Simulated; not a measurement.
## Electronic structure of AlH3OS in real space

```yaml
atoms:
  - { symbol: Al, position_ang: [-0.3871, 0.2349, 0.8922] }
  - { symbol: S, position_ang: [1.1856, 0.2887, -1.0602] }
  - { symbol: H, position_ang: [0.9300, 1.2055, 0.4495] }
  - { symbol: O, position_ang: [-1.8475, -0.4846, 0.4211] }
  - { symbol: H, position_ang: [2.0958, -0.3195, -0.2827] }
  - { symbol: H, position_ang: [-1.9767, -0.9249, -0.4200] }
```

A transition-state structure; geometry: PBE0-D4/def2-TZVP.

Level of theory: RKS PBE0-D4/def2-TZVPP.

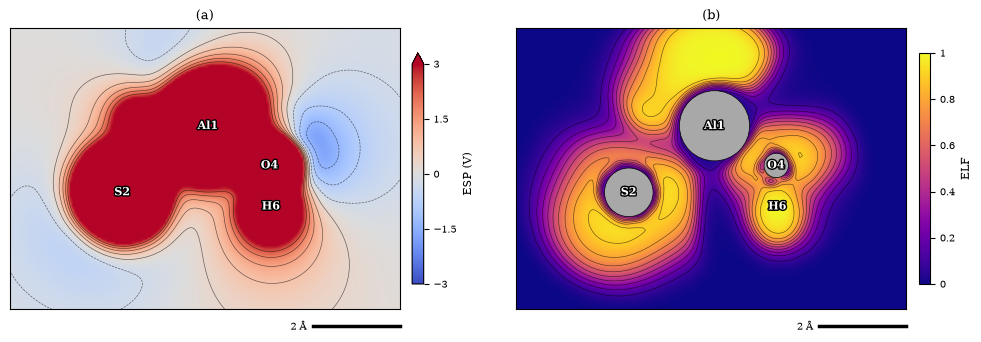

Figure 1. (a) electrostatic potential; (b) ELF on the plane of atoms S2, Al1 and O4. Grey discs cover the atomic cores in the ELF map.

Question: What do the fields say about this system?

Answer: Atoms in the plane: Al, S, O and H.
Al–O (1.69 Å): the ELF peaks at about 0.85 in the valence shell of O, 0.6 Å from its nucleus, and is about 0.45 at the midpoint.
Al–S (2.51 Å): the ELF peaks at about 0.85 in the valence shell of S, 0.9 Å from its nucleus, and is about 0.65 at the midpoint.
O–H (0.96 Å): the ELF climbs to about 1 towards the hydrogen, as it does in any bond to H; a covalent bond by its length.
The ELF also peaks beside S2 and O4, away from the bonds: lone-pair regions.
In this plane, outside the dense part of the molecule, the potential is most negative (−1.7 V) near O4.

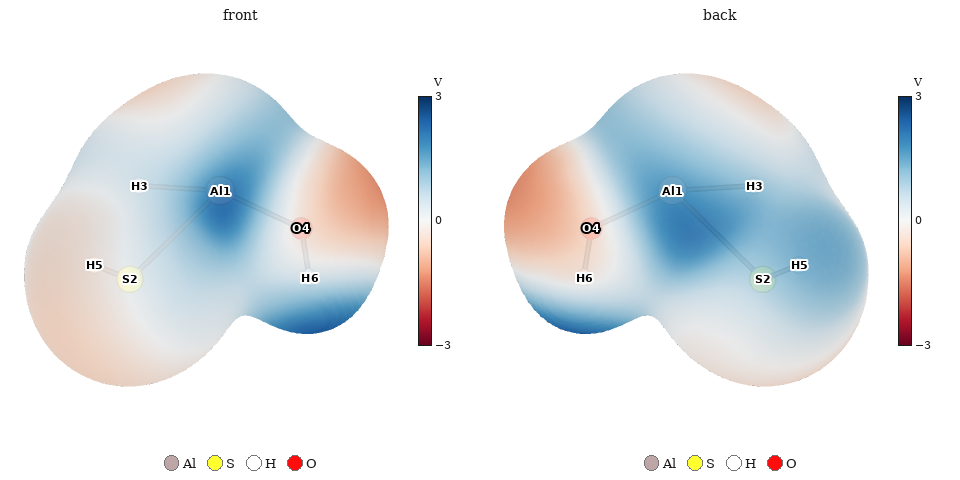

Figure 2. The molecular electrostatic potential painted on the density surface at 0.002 e/bohr³, seen from the front and from behind; red is negative and blue positive.

Question: Describe the electrostatic potential map.

Answer: The most negative region (about −1.3 V, or −30 kcal/mol for a unit charge) lies over O4, the most positive (about +2.4 V, or +55 kcal/mol for a unit charge) over H6. O4 is a likely acceptor of a hydrogen bond.

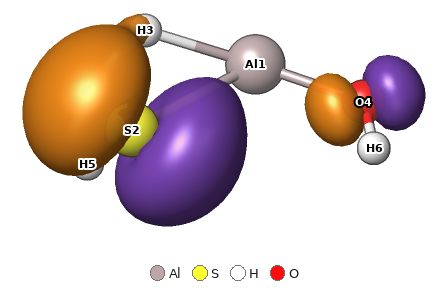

Figure 3. The HOMO−1 at ±0.15 Å⁻³ᐟ² (orange and purple are the two phases), seen at a tilt.

Question: Where does this orbital lie, and at what energy?

Answer: By Hirshfeld shares it lies mainly on S2 (about 75 %) and O4 (about 10 %); largely a lone pair of S2. Its energy is −8.09 eV.

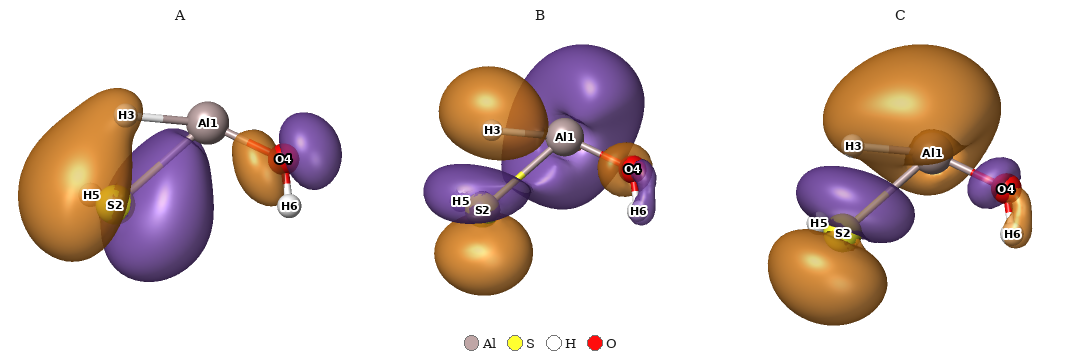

Figure 4. Three frontier orbitals at ±0.08 Å⁻³ᐟ² (orange and purple are the two phases), in no order.

Question: Order the three orbitals by energy and name them.

Answer: A is the HOMO−1 (−8.09 eV). By Hirshfeld shares it lies mainly on S2 (about 75 %) and O4 (about 10 %); largely a lone pair of S2. C is the HOMO (−5.87 eV). Its weight (Hirshfeld) is mainly on Al1 (about 50 %), S2 (about 40 %) and H3 (about 10 %). B is the LUMO (−2.23 eV). By Hirshfeld shares it lies mainly on Al1 (about 50 %), S2 (about 25 %) and H3 (about 15 %).

Question: What is the HOMO–LUMO gap?

Answer: 3.64 eV between the orbital energies.

Timing: the PBE0-D4/def2-TZVPP run behind this (6 atoms in its input) took 2.2 s of wall time on 2 threads of Intel Xeon Platinum 8375C. Command: `dft run in.yaml --threads 2 --pin off --events-out ev --progress --plain --max-ram 4352MiB`. The host was shared with other jobs. The program was a development build.
